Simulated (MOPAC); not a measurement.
SiSCl3: frequency calculation

System: SiSCl3, multiplicity 2, SMILES [S][Si](Cl)(Cl)Cl.
Method: PM7, unrestricted, dispersion built in (MOPAC 23.2.5).

The geometry was optimised with PM7.

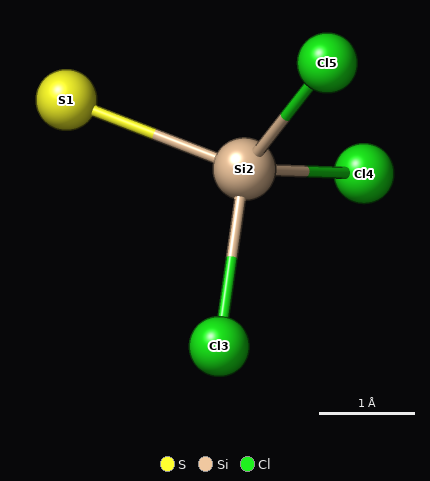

Fig. 1: The structure as given in the input (ball-and-stick view, seen at a tilt; atoms are numbered from 1 in the order of the input). Bond lengths as drawn: Cl–Si 2.01 Å and S–Si 2.08 Å.

The input (cl3ssi.mop)
```
FORCE THERMO(298,398,100) DOUBLET PM7 THREADS=1 AUX(PRECISION=6)
PM7 frequencies
[S][Si](Cl)(Cl)Cl
S -0.987796 1 -0.117992 1 1.821318 1
Si -0.005256 1 -0.011443 1 -0.007222 1
Cl 1.608241 1 -1.202178 1 0.115379 1
Cl -1.174281 1 -0.626964 1 -1.523166 1
Cl 0.588158 1 1.860293 1 -0.442701 1
```

Machine: 1 thread of Arm Neoverse N1, 98 GiB of memory available, shared host.

Command:
```bash
mopac cl3ssi.mop
```

Log
```
MOPAC v23.2.5
PM7 CALCULATION RESULTS

 *  PM7        - The PM7 Hamiltonian to be used
 *  DOUBLET    - SPIN STATE DEFINED AS A DOUBLET
 *  FORCE      - FORCE CALCULATION SPECIFIED
 *  THREADS=1  - MULTI-THREADING NOT USED
 *  AUX        - OUTPUT AUXILIARY INFORMATION
 *  THERMO     - THERMODYNAMIC QUANTITIES TO BE CALCULATED
FORCE THERMO(298,398,100) DOUBLET PM7 THREADS=1 AUX(PRECISION=6)
 PM7 frequencies
 [S][Si](Cl)(Cl)Cl
   ATOM   CHEMICAL          X               Y               Z
  NUMBER   SYMBOL      (ANGSTROMS)     (ANGSTROMS)     (ANGSTROMS)

     1       S         -0.98779600  *  -0.11799200  *   1.82131800  *
     2      Si         -0.00525600  *  -0.01144300  *  -0.00722200  *
     3      Cl          1.60824100  *  -1.20217800  *   0.11537900  *
     4      Cl         -1.17428100  *  -0.62696400  *  -1.52316600  *
     5      Cl          0.58815800  *   1.86029300  *  -0.44270100  *

          CARTESIAN COORDINATES

    NO.       ATOM           X           Y           Z

     1         S         -0.9878     -0.1180      1.8213
     2        Si         -0.0053     -0.0114     -0.0072
     3        Cl          1.6082     -1.2022      0.1154
     4        Cl         -1.1743     -0.6270     -1.5232
     5        Cl          0.5882      1.8603     -0.4427

           Empirical Formula: S Si Cl3  =     5 atoms

      MOLECULAR POINT GROUP   :   C1

 DOUBLET STATE CALCULATION

          UHF CALCULATION, NO. OF ALPHA ELECTRONS =   16
                           NO. OF BETA  ELECTRONS =   15

          HEAT OF FORMATION =     -88.009849 KCALS/MOLE

          CARTESIAN COORDINATE DERIVATIVES

   NUMBER  ATOM         X            Y            Z

     1       S     -0.004883     0.002124     0.043526
     2      Si      0.007810    -0.013312     0.037653
     3      Cl      0.000314     0.001029    -0.023021
     4      Cl     -0.047379     0.007812    -0.036037
     5      Cl      0.044133     0.002342    -0.022127

 DIPOLE           X         Y         Z       TOTAL
 POINT-CHG.    -1.398     0.120     0.007     1.403
 HYBRID         0.184    -0.020    -0.000     0.185
 SUM           -1.215     0.101     0.007     1.219

          GRADIENT NORM =   0.10078

          TIME FOR SCF CALCULATION =    0.03

          TIME FOR DERIVATIVES     =    0.01

          MOLECULAR WEIGHT =  166.50

          ROTATIONAL CONSTANTS IN CM(-1)

          A =    0.04588727   B =    0.04407787   C =    0.04365948

           PRINCIPAL MOMENTS OF INERTIA IN UNITS OF 10**(-40)*GRAM-CM**2

          A =      610.0330   B =      635.0750   C =      641.1609

          ORIENTATION OF MOLECULE IN FORCE CALCULATION

    NO.       ATOM         X         Y         Z

     1          S      -2.1261   -0.0137   -0.0004
     2         Si      -0.0475   -0.0137   -0.0004
     3         Cl       0.5463    1.9056   -0.0004
     4         Cl       0.7019   -0.9433    1.6176
     5         Cl       0.7120   -0.9389   -1.6166

    FIRST DERIVATIVES WILL BE USED IN THE CALCULATION OF SECOND DERIVATIVES

          ESTIMATED TIME TO COMPLETE CALCULATION =        1.29 SECONDS

    FOR POINT-GROUP C1   THERE ARE   1 UNIQUE SYMMETRY FUNCTIONS.

 STEP:   1 TIME =     0.04 SECS, INTEGRAL =      0.04 TIME LEFT: 172799.92
 STEP:   2 TIME =     0.05 SECS, INTEGRAL =      0.09 TIME LEFT: 172799.87
 STEP:   3 TIME =     0.59 SECS, INTEGRAL =      0.68 TIME LEFT: 172799.28
 STEP:   4 TIME =     0.21 SECS, INTEGRAL =      0.89 TIME LEFT: 172799.07
 STEP:   5 TIME =     0.05 SECS, INTEGRAL =      0.94 TIME LEFT: 172799.02
 STEP:   6 TIME =     0.46 SECS, INTEGRAL =      1.39 TIME LEFT: 172798.56
 STEP:   7 TIME =     0.09 SECS, INTEGRAL =      1.48 TIME LEFT: 172798.47
 STEP:   8 TIME =     0.04 SECS, INTEGRAL =      1.53 TIME LEFT: 172798.43
 STEP:   9 TIME =     0.40 SECS, INTEGRAL =      1.93 TIME LEFT: 172798.03
 STEP:  10 TIME =     0.67 SECS, INTEGRAL =      2.60 TIME LEFT: 172797.36
 STEP:  11 TIME =     0.22 SECS, INTEGRAL =      2.82 TIME LEFT: 172797.14
 STEP:  12 TIME =     0.34 SECS, INTEGRAL =      3.16 TIME LEFT: 172796.80
 STEP:  13 TIME =     0.54 SECS, INTEGRAL =      3.69 TIME LEFT: 172796.27
 STEP:  14 TIME =     0.21 SECS, INTEGRAL =      3.90 TIME LEFT: 172796.05
 STEP:  15 TIME =     0.19 SECS, INTEGRAL =      4.09 TIME LEFT: 172795.87

(To convert to Hartree/Bohr^2, multiply by (10^(-21) x N x a0^2)/(4.184 x 627.51) =  0.0642)

           FORCE MATRIX IN MILLIDYNES/ANGSTROM

                  S  1      Si  2      Cl  3      Cl  4      Cl  5
 ------------------------------------------------------------------
     S    1   2.699411
    Si    2   2.150210   6.530191
    Cl    3   0.267096   2.779282   3.356159
    Cl    4   0.285180   2.693393   0.326630   3.309122
    Cl    5   0.289096   2.687000   0.328348   0.372150   3.307634

          HEAT OF FORMATION =     -88.009849 KCALS/MOLE

          ZERO POINT ENERGY       4.263 KCAL/MOL

           NORMAL COORDINATE ANALYSIS (Total motion = 1 Angstrom)

   Root No.       1         2         3         4         5         6         7         8

                 1 A       2 A       3 A       4 A       5 A       6 A       7 A       8 A

                  90.7     122.0     176.9     186.6     193.3     429.7     577.3     596.4

           1    0.0010    0.0155   -0.0135   -0.0040    0.2306    0.2903   -0.2296    0.0052
           2   -0.0170    0.2885   -0.1385   -0.0066   -0.0140   -0.0038    0.0054    0.0001
           3    0.2759    0.0127    0.0037   -0.1635   -0.0040   -0.0002    0.0000   -0.0053
           4    0.0012    0.0022   -0.0094   -0.0037    0.2192   -0.0445    0.4191   -0.0109
           5    0.0046   -0.0544    0.2181    0.0071    0.0213   -0.0026    0.0832    0.0116
           6   -0.0201    0.0012   -0.0068    0.2205    0.0040   -0.0001    0.0068    0.5005
           7    0.0139   -0.2552    0.0746    0.0071   -0.1239   -0.0585   -0.0543   -0.0015
           8    0.0004    0.0337    0.1898    0.0038    0.1331   -0.2037   -0.1511   -0.0045
           9   -0.2210   -0.0140    0.0076   -0.1959   -0.0016    0.0000   -0.0002    0.0012
          10   -0.2117    0.1104   -0.0290    0.0982   -0.1269   -0.0836   -0.0360   -0.0857
          11   -0.1219   -0.1343   -0.1122   -0.1665   -0.0703    0.1048    0.0416    0.1110
          12   -0.0022   -0.0961   -0.1849    0.0782    0.1117   -0.1822   -0.0766   -0.1921
          13    0.1960    0.1291   -0.0259   -0.0988   -0.1313   -0.0851   -0.0340    0.0911
          14    0.1332   -0.1171   -0.1251    0.1630   -0.0671    0.1045    0.0387   -0.1158
          15   -0.0103    0.0977    0.1793    0.0908   -0.1097    0.1824    0.0714   -0.2008

   Root No.       9

                 9 A

                 608.9

           1    0.0447
           2    0.0026
           3    0.0001
           4   -0.0936
           5    0.4365
           6   -0.0122
           7   -0.0706
           8   -0.2195
           9   -0.0001
          10    0.0540
          11   -0.0672
          12    0.1165
          13    0.0504
          14   -0.0614
          15   -0.1069

           MASS-WEIGHTED COORDINATE ANALYSIS (NORMAL COORDINATES)

   Root No.       1         2         3         4         5         6         7         8

                 1 A       2 A       3 A       4 A       5 A       6 A       7 A       8 A

                  90.7     122.0     176.9     186.6     193.3     429.7     577.3     596.4

           1    0.0020    0.0312   -0.0292   -0.0087    0.5070    0.5816   -0.4506    0.0088
           2   -0.0335    0.5799   -0.2999   -0.0145   -0.0308   -0.0077    0.0106    0.0002
           3    0.5418    0.0255    0.0081   -0.3573   -0.0087   -0.0003    0.0001   -0.0089
           4    0.0022    0.0042   -0.0191   -0.0075    0.4510   -0.0835    0.7698   -0.0173
           5    0.0085   -0.1024    0.4418    0.0146    0.0439   -0.0048    0.1529    0.0183
           6   -0.0369    0.0022   -0.0138    0.4511    0.0082   -0.0003    0.0124    0.7908
           7    0.0286   -0.5395    0.1697    0.0164   -0.2864   -0.1233   -0.1122   -0.0027
           8    0.0009    0.0712    0.4320    0.0088    0.3077   -0.4291   -0.3118   -0.0080
           9   -0.4565   -0.0297    0.0173   -0.4503   -0.0036    0.0001   -0.0004    0.0021
          10   -0.4372    0.2333   -0.0659    0.2257   -0.2935   -0.1761   -0.0744   -0.1521
          11   -0.2519   -0.2839   -0.2554   -0.3826   -0.1625    0.2207    0.0858    0.1970
          12   -0.0045   -0.2031   -0.4208    0.1798    0.2583   -0.3838   -0.1581   -0.3411
          13    0.4048    0.2728   -0.0591   -0.2271   -0.3037   -0.1793   -0.0702    0.1618
          14    0.2752   -0.2476   -0.2847    0.3747   -0.1550    0.2201    0.0798   -0.2055
          15   -0.0214    0.2066    0.4081    0.2088   -0.2537    0.3843    0.1474   -0.3565

   Root No.       9

                 9 A

                 608.9

           1    0.0846
           2    0.0050
           3    0.0002
           4   -0.1660
           5    0.7743
           6   -0.0216
           7   -0.1408
           8   -0.4376
           9   -0.0001
          10    0.1076
          11   -0.1340
          12    0.2322
          13    0.1005
          14   -0.1224
          15   -0.2130

          DESCRIPTION OF VIBRATIONS

 VIBRATION          1    1A          ATOM PAIR     ENERGY CONTRIBUTION    RADIAL
 FREQUENCY            90.72         S 1 -- Si2         +31.0% ( 57.9%)      0.0%
 TRANSITION DIPOLE   0.5640         Si2 -- Cl5         +23.8% ( 50.7%)      0.1%
 TRAVEL (Ang.)       0.2927         Si2 -- Cl4         +23.4% ( 50.3%)      0.1%
 REDUCED MASS        8.6772         Si2 -- Cl3         +21.8% ( 48.6%)      0.0%
 EFFECTIVE MASS     34.4384
 FORCE CONSTANT      0.0421

 VIBRATION          2    2A          ATOM PAIR     ENERGY CONTRIBUTION    RADIAL
 FREQUENCY           122.02         S 1 -- Si2         +33.7% ( 61.3%)      0.2%
 TRANSITION DIPOLE   0.0469         Si2 -- Cl3         +23.0% ( 50.6%)      0.0%
 TRAVEL (Ang.)       0.2475         Si2 -- Cl5         +22.1% ( 49.6%)      0.0%
 REDUCED MASS        9.0192         Si2 -- Cl4         +21.3% ( 48.7%)      0.0%
 EFFECTIVE MASS     34.2838
 FORCE CONSTANT      0.0791

 VIBRATION          3    3A          ATOM PAIR     ENERGY CONTRIBUTION    RADIAL
 FREQUENCY           176.86         S 1 -- Si2         +29.7% (123.8%)      0.0%
 TRANSITION DIPOLE   1.1864         Si2 -- Cl5         +28.3% (120.8%)      0.1%
 TRAVEL (Ang.)       0.2273         Si2 -- Cl4         +27.3% (118.6%)      0.1%
 REDUCED MASS        7.3818         Si2 -- Cl3         +14.7% ( 86.9%)      5.9%
 EFFECTIVE MASS     34.2532
 FORCE CONSTANT      0.1360

 VIBRATION          4    4A          ATOM PAIR     ENERGY CONTRIBUTION    RADIAL
 FREQUENCY           186.59         Si2 -- Cl3         +30.8% (121.2%)      0.0%
 TRANSITION DIPOLE   1.1101         S 1 -- Si2         +30.3% (120.3%)      0.0%
 TRAVEL (Ang.)       0.2274         Si2 -- Cl4         +20.0% ( 97.8%)      1.0%
 REDUCED MASS        6.9899         Si2 -- Cl5         +18.9% ( 95.0%)      1.2%
 EFFECTIVE MASS     34.0078
 FORCE CONSTANT      0.1434

 VIBRATION          5    5A          ATOM PAIR     ENERGY CONTRIBUTION    RADIAL
 FREQUENCY           193.32         Si2 -- Cl5         +28.4% (110.5%)      0.0%
 TRANSITION DIPOLE   1.5010         Si2 -- Cl4         +28.1% (109.8%)      0.1%
 TRAVEL (Ang.)       0.2278         Si2 -- Cl3         +27.6% (109.0%)      0.2%
 REDUCED MASS        6.7222         S 1 -- Si2         +15.9% ( 82.6%)     34.8%
 EFFECTIVE MASS     33.2610
 FORCE CONSTANT      0.1480

 VIBRATION          6    6A          ATOM PAIR     ENERGY CONTRIBUTION    RADIAL
 FREQUENCY           429.74         S 1 -- Si2         +39.0% ( 57.7%)    100.0%
 TRANSITION DIPOLE   0.3526         Si2 -- Cl5         +21.2% ( 42.6%)     96.9%
 TRAVEL (Ang.)       0.1339         Si2 -- Cl4         +21.1% ( 42.4%)     96.9%
 REDUCED MASS        8.7550         Si2 -- Cl3         +18.6% ( 39.9%)     95.8%
 EFFECTIVE MASS     34.2597
 FORCE CONSTANT      0.9526

 VIBRATION          7    7A          ATOM PAIR     ENERGY CONTRIBUTION    RADIAL
 FREQUENCY           577.32         S 1 -- Si2         +33.4% ( 85.7%)     98.6%
 TRANSITION DIPOLE   4.3001         Si2 -- Cl3         +25.6% ( 75.1%)     49.9%
 TRAVEL (Ang.)       0.0967         Si2 -- Cl4         +20.6% ( 67.3%)     23.7%
 REDUCED MASS       12.5023         Si2 -- Cl5         +20.3% ( 66.8%)     21.1%
 EFFECTIVE MASS     30.1683
 FORCE CONSTANT      2.4551

 VIBRATION          8    8A          ATOM PAIR     ENERGY CONTRIBUTION    RADIAL
 FREQUENCY           596.39         Si2 -- Cl5         +32.5% ( 85.0%)     85.4%
 TRANSITION DIPOLE   5.7698         Si2 -- Cl4         +31.2% ( 83.3%)     81.8%
 TRAVEL (Ang.)       0.0916         S 1 -- Si2         +18.2% ( 63.6%)      0.1%
 REDUCED MASS       13.4883         Si2 -- Cl3         +18.2% ( 63.6%)      0.1%
 EFFECTIVE MASS     30.7462
 FORCE CONSTANT      2.8266

 VIBRATION          9    9A          ATOM PAIR     ENERGY CONTRIBUTION    RADIAL
 FREQUENCY           608.90         Si2 -- Cl3         +33.7% ( 86.5%)     90.0%
 TRANSITION DIPOLE   5.5916         Si2 -- Cl4         +24.3% ( 73.5%)     54.7%
 TRAVEL (Ang.)       0.0920         Si2 -- Cl5         +23.3% ( 72.0%)     48.8%
 REDUCED MASS       13.0702         S 1 -- Si2         +18.7% ( 64.6%)      9.6%
 EFFECTIVE MASS     30.7106
 FORCE CONSTANT      2.8551

      SYMMETRY NUMBER FOR POINT-GROUP C1  =  1

          SYSTEM IS A GROUND STATE

 [S][Si](Cl)(Cl)Cl
 PM7 frequencies

          MOLECULE IS NOT LINEAR

          THERE ARE  9 GENUINE VIBRATIONS IN THIS SYSTEM
          THIS THERMODYNAMICS CALCULATION IS LIMITED TO
          MOLECULES WHICH HAVE NO INTERNAL ROTATIONS

                    CALCULATED THERMODYNAMIC PROPERTIES
                                          *
   TEMP. (K)   PARTITION FUNCTION   H.O.F.    ENTHALPY  HEAT CAPACITY ENTROPY
                                   KCAL/MOL   CAL/MOLE    CAL/K/MOL  CAL/K/MOL

 298.00  VIB.     0.4173D+02                  2488.2230    14.0001    15.7644
         ROT.     0.5622D+06                   888.2803     2.9808    29.2907
         INT.     0.2346D+08                  3376.5033    16.9809    45.0552
         TRA.     0.2077D+28                  1480.4672     4.9680    41.2355
         TOT.                      -88.010    4856.9705    21.9490    86.2907

 298.00  VIB.     0.4173D+02                  2488.2230    14.0001    15.7644
         ROT.     0.5622D+06                   888.2803     2.9808    29.2907
         INT.     0.2346D+08                  3376.5033    16.9809    45.0552
         TRA.     0.2077D+28                  1480.4672     4.9680    41.2355
         TOT.                      -88.010    4856.9705    21.9490    86.2907

 398.00  VIB.     0.1584D+03                  3966.0811    15.4138    20.0309
         ROT.     0.8678D+06                  1186.3609     2.9808    30.1532
         INT.     0.1375D+09                  5152.4420    18.3946    50.1842
         TRA.     0.3206D+28                  1977.2682     4.9680    42.6731
         TOT.                      -85.737    7129.7102    23.3626    92.8573

   *: NOTE: HEATS OF FORMATION ARE RELATIVE TO THE
            ELEMENTS IN THEIR STANDARD STATE AT 298K
              (=  Standard Enthalpy of Formation).

            Hvib:  Zero-point energy is not included.
                   frequencies of less than zero cm-1 are not included.
            Hrot = (3/2)RT
            Htra = (3/2)RT + pV = (5/2)RT

            Heat capacity is Cp, not Cv

           FORCE CONSTANT IN CARTESIAN COORDINATES (Millidynes/A)

    ATOM   CHEMICAL       X               Y               Z
   NUMBER   SYMBOL  FORCE CONSTANT  FORCE CONSTANT  FORCE CONSTANT

      1       S        2.691115        0.151134        0.134611
      2      Si        3.586822        3.914079        3.801389
      3      Cl        0.472809        3.068384        0.183556
      4      Cl        0.566630        0.872506        2.229216
      5      Cl        0.596532        0.867199        2.221889

 *                    *
 * JOB ENDED NORMALLY *
 *                    *

 TOTAL JOB TIME:             4.14 SECONDS

 == MOPAC DONE ==
```

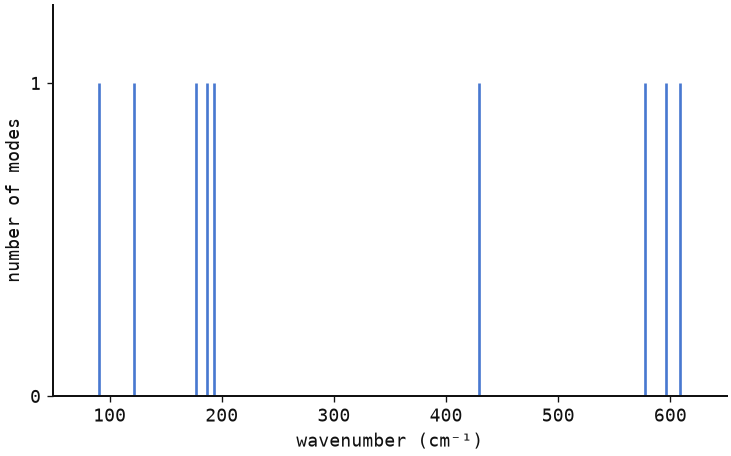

Fig. 2: Harmonic vibrational wavenumbers from the force constants; neighbouring modes closer than 3 cm⁻¹ are counted in one stick. 9 modes from 91 to 609 cm⁻¹, none imaginary.

Key numbers

```csv
quantity,value
outcome,converged
heat of formation,−88.01 kcal/mol
basis functions,45
zero-point energy,0.006793 hartree
"wavenumbers, lowest and highest",91 and 609 cm⁻¹
wall time,4.5 s
peak memory,0.072 GiB
```

Notes

MOPAC's energies along a path are heats of formation.
